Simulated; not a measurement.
## CH$_{2}$ClSi: molecular dynamics (part 2 of 2)

The same run, continued: CH$_{2}$ClSi, multiplicity 2; UKS PBE0-D4/def2-SVP. One setting was made poor on purpose. It belongs to a series of runs on one base structure; here: dynamics from the start.

Geometry of the input (Å):
```
Si -0.2540  0.5087  -0.3720
C  0.5893  -0.5409  0.6547
Cl 0.9060  -1.9843  1.3826
H  -1.4208  0.0964  -1.1962
H  0.1795  1.9201  -0.4692
```

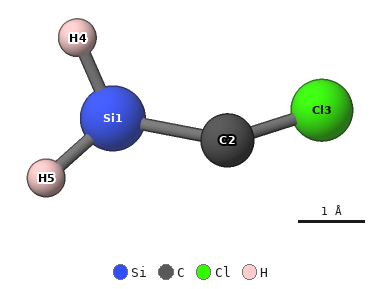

Fig. 1: The geometry at step 24 of the log (ball-and-stick view, seen at a tilt; atoms are numbered from 1 in the order of the input).

Trajectory as extended XYZ, continued
```
5
Properties=species:S:1:pos:R:3:forces:R:3 step=7 time_fs=28.0 energy=-21449.56009 temperature=543.2
Si   -0.2232    0.4553   -0.4571    3.7408   0.6653   1.0975
C     0.5461   -0.4258    0.9389   -0.1348   0.5824  -1.3585
Cl    0.9033   -1.9882    1.3288    0.0196  -0.2542   0.3571
H    -1.5582    0.3243   -0.3481   -3.7704  -0.5591  -0.0673
H     0.0702    1.9468   -0.4390    0.1448  -0.4344  -0.0288
5
Properties=species:S:1:pos:R:3:forces:R:3 step=8 time_fs=32.0 energy=-21449.44381 temperature=479.8
Si   -0.2132    0.4580   -0.4617   -1.6342  -1.4331   1.9077
C     0.5587   -0.4557    0.9803   -0.9145   2.9442  -2.4264
Cl    0.8991   -1.9763    1.3194    0.4341  -2.1117   0.8140
H    -1.8696    0.2301   -0.2975    2.0316   0.3433  -0.4281
H     0.0993    1.9026   -0.5241    0.0830   0.2573   0.1327
5
Properties=species:S:1:pos:R:3:forces:R:3 step=9 time_fs=36.0 energy=-21449.36797 temperature=432.0
Si   -0.2116    0.4527   -0.4558   -1.6223  -1.3958   1.8494
C     0.5603   -0.4488    0.9933   -0.9481   3.0933  -2.5046
Cl    0.8965   -1.9728    1.3128    0.4580  -2.2531   0.8600
H    -1.8865    0.1810   -0.3104    2.1911   0.5189  -0.4032
H     0.1450    1.8950   -0.5972   -0.0787   0.0367   0.1985
5
Properties=species:S:1:pos:R:3:forces:R:3 step=10 time_fs=40.0 energy=-21449.56640 temperature=794.2
Si   -0.2193    0.4385   -0.4382    3.9119   0.6871   1.0484
C     0.5491   -0.3987    0.9738   -0.1050   0.6292  -1.5113
Cl    0.8956   -1.9793    1.3092    0.0293  -0.3497   0.5066
H    -1.5468    0.2103   -0.3911   -3.6222  -0.4787  -0.2261
H     0.1840    1.8924   -0.6476   -0.2140  -0.4879   0.1824
5
Properties=species:S:1:pos:R:3:forces:R:3 step=11 time_fs=44.0 energy=-21449.74698 temperature=1100.4
Si   -0.2051    0.4263   -0.4117   -1.9794   0.1666  -0.4420
C     0.5348   -0.3322    0.9304    1.1822  -2.4548   0.5488
Cl    0.8948   -1.9885    1.3074   -0.4060   1.5870   0.1105
H    -1.7525    0.1652   -0.5212    1.1663   0.1944  -0.1594
H     0.1936    1.8091   -0.6756    0.0370   0.5069  -0.0578
5
Properties=species:S:1:pos:R:3:forces:R:3 step=13 time_fs=52.0 energy=-21449.62036 temperature=1318.6
Si   -0.2179    0.4091   -0.3694   -0.0024   2.9751  -2.0129
C     0.5690   -0.3044    0.8787    1.8744  -3.8848   2.1666
Cl    0.8860   -1.9839    1.3038   -0.3844   1.9634   0.0136
H    -1.5243    0.1529   -0.8620   -1.3386  -0.6134  -0.4402
H     0.2239    1.8054   -0.7707   -0.1489  -0.4403   0.2728
5
Properties=species:S:1:pos:R:3:forces:R:3 step=14 time_fs=56.0 energy=-21449.87003 temperature=2224.9
Si   -0.2382    0.4222   -0.3646    0.8117   0.3115   0.3939
C     0.6349   -0.3757    0.8983   -0.5134  -0.0231  -1.1337
Cl    0.8773   -1.9657    1.3013    0.0657  -0.2642   0.5919
H    -1.4286    0.0603   -1.1257   -0.5129  -0.5849  -0.0311
H     0.2144    1.7428   -0.7874    0.1489   0.5606   0.1790
5
Properties=species:S:1:pos:R:3:forces:R:3 step=15 time_fs=60.0 energy=-21449.30950 temperature=1602.1
Si   -0.2564    0.4387   -0.3569   -0.2048  -1.3917   0.2116
C     0.7021   -0.4564    0.9048   -1.9762   5.0114  -3.6447
Cl    0.8678   -1.9464    1.3013    0.5425  -4.2835   1.6633
H    -1.4042   -0.1394   -1.4280    1.6049   0.4398   1.5689
H     0.2281    1.7636   -0.7771    0.0335   0.2240   0.2010
5
Properties=species:S:1:pos:R:3:forces:R:3 step=16 time_fs=64.0 energy=-21449.43734 temperature=2120.4
Si   -0.2773    0.4487   -0.3474    0.5764  -0.8345   0.3302
C     0.7486   -0.4768    0.8630   -1.8044   5.6544  -3.6409
Cl    0.8600   -1.9448    1.3089    0.4509  -4.8188   1.8469
H    -1.1210   -0.2858   -1.5055    1.0161   0.5871   1.2095
H     0.2482    1.8219   -0.7338   -0.2390  -0.5882   0.2544
5
Properties=species:S:1:pos:R:3:forces:R:3 step=17 time_fs=68.0 energy=-21449.82228 temperature=3269.3
Si   -0.2960    0.4545   -0.3355    1.3452   0.8801   2.3523
C     0.7737   -0.4238    0.7712   -0.6123   0.7892  -0.5816
Cl    0.8538   -1.9648    1.3251    0.1717  -0.6472   0.3852
H    -0.6645   -0.3472   -1.3969   -0.8671  -1.3466  -2.0712
H     0.2319    1.7909   -0.6484   -0.0374   0.3246  -0.0847
5
Properties=species:S:1:pos:R:3:forces:R:3 step=18 time_fs=72.0 energy=-21449.37892 temperature=2017.3
Si   -0.3070    0.4649   -0.3111   -0.8148  -1.0409  -2.9308
C     0.7904   -0.3618    0.6739    1.0714  -3.0765   2.6841
Cl    0.8485   -1.9871    1.3426    0.1453   1.9865  -0.8377
H    -0.3487   -0.6116   -1.6045   -0.3706   1.6213   1.3512
H     0.2101    1.8096   -0.5777   -0.0312   0.5096  -0.2668
5
Properties=species:S:1:pos:R:3:forces:R:3 step=19 time_fs=76.0 energy=-21448.96653 temperature=786.6
Si   -0.3214    0.4690   -0.3041   -0.5834   0.3818  -3.5924
C     0.8190   -0.3428    0.6177    1.5712  -3.9534   3.7234
Cl    0.8442   -1.9992    1.3551    0.2209   2.5868  -1.2773
H    -0.1134   -0.6158   -1.5963   -0.8242   1.6173   1.2144
H     0.1856    1.9017   -0.5519   -0.3845  -0.6325  -0.0681
5
Properties=species:S:1:pos:R:3:forces:R:3 step=21 time_fs=84.0 energy=-21449.42627 temperature=1129.2
Si   -0.3517    0.4858   -0.3270    1.1635  -0.9538   0.9580
C     0.9083   -0.4342    0.6430   -1.2009  -0.4709   1.0504
Cl    0.8400   -1.9906    1.3616    0.3943   1.0395  -0.6345
H    -0.0157   -0.2758   -1.5090   -0.5441  -0.4334  -1.3698
H     0.0193    1.8784   -0.5326    0.1872   0.8186  -0.0041
5
Properties=species:S:1:pos:R:3:forces:R:3 step=22 time_fs=88.0 energy=-21449.32034 temperature=857.5
Si   -0.3586    0.4909   -0.3313    2.2899  -1.3497  -1.1795
C     0.9338   -0.4947    0.6836   -1.8543   2.0462  -0.9534
Cl    0.8404   -1.9782    1.3594    0.3034  -0.9243   0.3503
H    -0.0903   -0.2415   -1.7982   -0.7118   0.9006   1.5330
H    -0.0335    1.9852   -0.5278   -0.0273  -0.6728   0.2497
5
Properties=species:S:1:pos:R:3:forces:R:3 step=23 time_fs=92.0 energy=-21449.35045 temperature=753.9
Si   -0.3529    0.4885   -0.3415    1.9571  -1.2054  -0.4872
C     0.9342   -0.5246    0.7089   -1.9736   3.7751  -2.1902
Cl    0.8421   -1.9707    1.3588    0.2028  -2.4789   1.0905
H    -0.2623   -0.0783   -1.8367   -0.2819   0.3894   1.2958
H    -0.0855    1.9839   -0.4869    0.0956  -0.4803   0.2911
5
Properties=species:S:1:pos:R:3:forces:R:3 step=24 time_fs=96.0 energy=-21449.42340 temperature=1007.8
Si   -0.3373    0.4799   -0.3533    1.6820  -0.8463   3.4322
C     0.9102   -0.5055    0.7051   -1.9665   2.8283  -2.0286
Cl    0.8445   -1.9742    1.3629    0.2682  -1.7248   0.7591
H    -0.4613    0.1284   -1.6818   -0.2907  -1.1330  -2.4964
H    -0.1191    1.9122   -0.4067    0.3070   0.8758   0.3338
5
Properties=species:S:1:pos:R:3:forces:R:3 step=25 time_fs=100.0 energy=-21449.67556 temperature=1315.0
Si   -0.3141    0.4676   -0.3462    0.5249   0.1909  -1.0498
C     0.8639   -0.4530    0.6765   -1.3813   0.0459  -0.6388
Cl    0.8478   -1.9846    1.3697    0.3343   0.3385  -0.1835
H    -0.6873    0.1520   -1.9064    0.4949  -0.0169   1.7778
H    -0.1050    1.9751   -0.2838    0.0273  -0.5584   0.0942
5
Properties=species:S:1:pos:R:3:forces:R:3 step=26 time_fs=104.0 energy=-21449.66384 temperature=1063.4
Si   -0.2901    0.4573   -0.3451   -0.6917   1.4217  -1.9204
C     0.8046   -0.4044    0.6425   -0.1065  -2.6135   1.2280
Cl    0.8522   -1.9928    1.3753    0.3037   1.6909  -0.8354
H    -0.8214    0.1712   -1.8511    0.6167  -0.0259   1.6814
H    -0.0880    1.9507   -0.1575   -0.1222  -0.4731  -0.1536
5
Properties=species:S:1:pos:R:3:forces:R:3 step=27 time_fs=108.0 energy=-21449.49492 temperature=616.4
Si   -0.2719    0.4553   -0.3542    0.1192   2.0156   1.2327
C     0.7494   -0.3924    0.6267    1.0012  -4.0341   2.5420
Cl    0.8575   -1.9932    1.3768    0.2322   2.0149  -1.0323
H    -0.8531    0.1849   -1.5551   -1.3121  -0.9502  -2.6427
H    -0.0905    1.8594   -0.0653   -0.0404   0.9538  -0.0997
5
Properties=species:S:1:pos:R:3:forces:R:3 step=29 time_fs=116.0 energy=-21449.92004 temperature=1106.5
Si   -0.2473    0.4806   -0.3685   -0.3442  -0.0628  -0.3674
C     0.6846   -0.5046    0.6828   -0.8455   0.6966  -0.5293
Cl    0.8696   -1.9719    1.3682    0.4046  -0.7905   0.2556
H    -1.1490   -0.0077   -1.5790    0.8714   0.4863   1.1192
H    -0.1320    1.9367   -0.0082   -0.0863  -0.3296  -0.4782
5
Properties=species:S:1:pos:R:3:forces:R:3 step=30 time_fs=120.0 energy=-21449.66781 temperature=629.5
Si   -0.2423    0.4955   -0.3819    2.7501  -0.7297   3.1564
C     0.6495   -0.5639    0.7125   -1.7749   4.2940  -2.4222
Cl    0.8770   -1.9630    1.3639    0.7771  -3.3058   1.4083
H    -1.0895    0.0033   -1.3287   -1.8519  -0.9958  -2.1044
H    -0.1755    1.9076   -0.0900    0.0997   0.7372  -0.0380
5
Properties=species:S:1:pos:R:3:forces:R:3 step=31 time_fs=124.0 energy=-21449.81145 temperature=814.5
Si   -0.2231    0.5053   -0.3776   -0.7527  -1.3574  -0.4247
C     0.5950   -0.5657    0.7100   -1.2322   3.2940  -1.6168
Cl    0.8872   -1.9687    1.3659    0.6747  -2.4446   1.0258
H    -1.3077   -0.1335   -1.4073    1.2173   0.8868   1.1174
H    -0.2010    1.9893   -0.1715    0.0928  -0.3788  -0.1017
5
Properties=species:S:1:pos:R:3:forces:R:3 step=32 time_fs=128.0 energy=-21449.94213 temperature=934.7
Si   -0.2091    0.5073   -0.3759   -1.9707   0.3292  -1.7578
C     0.5286   -0.5264    0.6875    0.6783  -0.8396   1.1636
Cl    0.8995   -1.9843    1.3721    0.0533   0.2217  -0.1583
H    -1.3315   -0.1301   -1.3151    1.0627   0.7786   0.7543
H    -0.2112    2.0097   -0.2629    0.1764  -0.4899  -0.0018
5
Properties=species:S:1:pos:R:3:forces:R:3 step=33 time_fs=132.0 energy=-21449.58785 temperature=402.3
Si   -0.2064    0.5110   -0.3836    0.8668   2.3434  -0.0293
C     0.4746   -0.4998    0.6809    2.0553  -3.2723   2.9655
Cl    0.9114   -1.9980    1.3773   -0.3921   1.5332  -0.7061
H    -1.1958   -0.0111   -1.1161   -2.8509  -1.3783  -2.3899
H    -0.1946    1.9561   -0.3493    0.3209   0.7740   0.1598
5
Properties=species:S:1:pos:R:3:forces:R:3 step=34 time_fs=136.0 energy=-21449.68665 temperature=758.2
Si   -0.1992    0.5271   -0.3911   -2.8235  -0.0647  -2.3721
C     0.4488   -0.5156    0.7118    1.3028  -2.0278   1.7191
Cl    0.9211   -2.0046    1.3792   -0.4437   1.3730  -0.6003
H    -1.4931   -0.1038   -1.2838    1.7869   1.0062   1.0820
H    -0.1307    2.0207   -0.4078    0.1775  -0.2867   0.1713
5
Properties=species:S:1:pos:R:3:forces:R:3 step=35 time_fs=140.0 energy=-21449.77864 temperature=911.9
Si   -0.2075    0.5423   -0.4113   -1.5048  -1.5648  -0.5698
C     0.4403   -0.5565    0.7636   -0.1666   1.0346  -0.7220
Cl    0.9286   -2.0051    1.3785   -0.1058   0.1161  -0.0420
H    -1.5114   -0.0417   -1.2830    1.7272   0.9199   1.0871
H    -0.0419    2.0402   -0.4387    0.0500  -0.5058   0.2467
5
Properties=species:S:1:pos:R:3:forces:R:3 step=37 time_fs=148.0 energy=-21449.54492 temperature=774.5
Si   -0.2152    0.5505   -0.4347   -1.1470  -2.3423   0.1461
C     0.4066   -0.5736    0.8189   -0.8100   2.1519  -1.9124
Cl    0.9433   -2.0094    1.3786    0.0052  -0.4287   0.1918
H    -1.6282    0.1405   -1.3491    2.1055   0.7040   1.4343
H     0.1721    1.9845   -0.3828   -0.1536  -0.0848   0.1402
5
Properties=species:S:1:pos:R:3:forces:R:3 step=38 time_fs=152.0 energy=-21449.54847 temperature=804.2
Si   -0.2128    0.5394   -0.4345   -1.4145  -0.7886  -0.4405
C     0.3727   -0.5360    0.8082    0.1666  -0.2385  -0.6447
Cl    0.9512   -2.0156    1.3804   -0.5646   0.9975  -0.3187
H    -1.6670    0.2311   -1.3615    2.2217   0.5393   1.4747
H     0.2691    1.9733   -0.3122   -0.4092  -0.5096  -0.0707
5
Properties=species:S:1:pos:R:3:forces:R:3 step=39 time_fs=156.0 energy=-21449.68183 temperature=523.8
Si   -0.2183    0.5237   -0.4368    2.7073   0.6445   1.6953
C     0.3405   -0.5008    0.7889    1.1598  -2.5345   0.8335
Cl    0.9568   -2.0175    1.3809   -0.9588   1.9139  -0.6189
H    -1.3615    0.4067   -1.1452   -2.8917  -0.4464  -1.7911
H     0.3044    1.8831   -0.2513   -0.0166   0.4225  -0.1188
5
Properties=species:S:1:pos:R:3:forces:R:3 step=40 time_fs=160.0 energy=-21449.80552 temperature=373.2
Si   -0.2088    0.5111   -0.4297   -0.6662   1.2531  -0.9270
C     0.3224   -0.4976    0.7800    1.5134  -3.4566   1.6201
Cl    0.9583   -2.0110    1.3786   -1.0316   2.0229  -0.6502
H    -1.4965    0.5182   -1.2008    0.1517  -0.2706   0.1213
H     0.3383    1.8559   -0.2070    0.0326   0.4511  -0.1642
```

The PBE0-D4/def2-SVP dynamics run behind this (5 atoms in its input) took 2 min on one thread of Arm Neoverse V1, with a peak memory of 0.14 GiB. The command was `dft run input.yaml --threads 1 --pin off --max-ram 2048MiB --backend cpu --events-out ev --progress --plain --runs-dir out`. The host was shared with other jobs. The program was a development build.
